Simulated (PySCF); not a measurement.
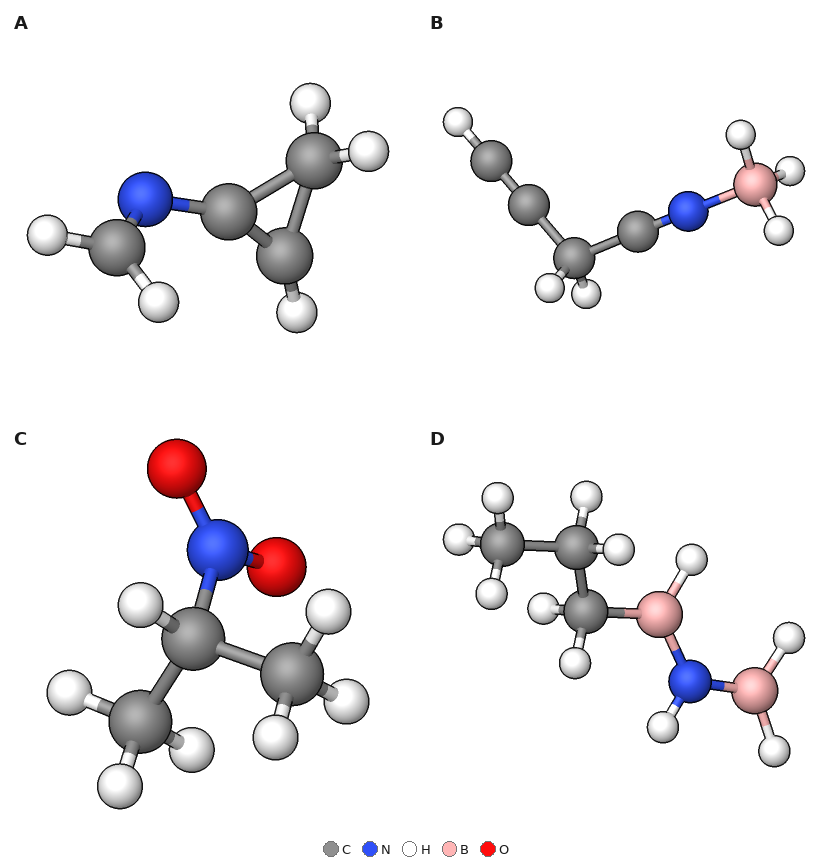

Figure made from data computed with PySCF.

Which panel belongs to which SMILES?
(1) BNBCCC
(2) CC(C)[N+](=O)[O-]
(3) C=NC1=CC1
(4) [BH3-][N+]#CCC#C

A is (3), B is (4), C is (2), D is (1).

Run times: 4 timed runs behind this needed 15 s to 2.2 min of wall time each, on one thread of various AMD EPYC, Arm Neoverse and Intel Xeon processors (where recorded). Some shared hosts.
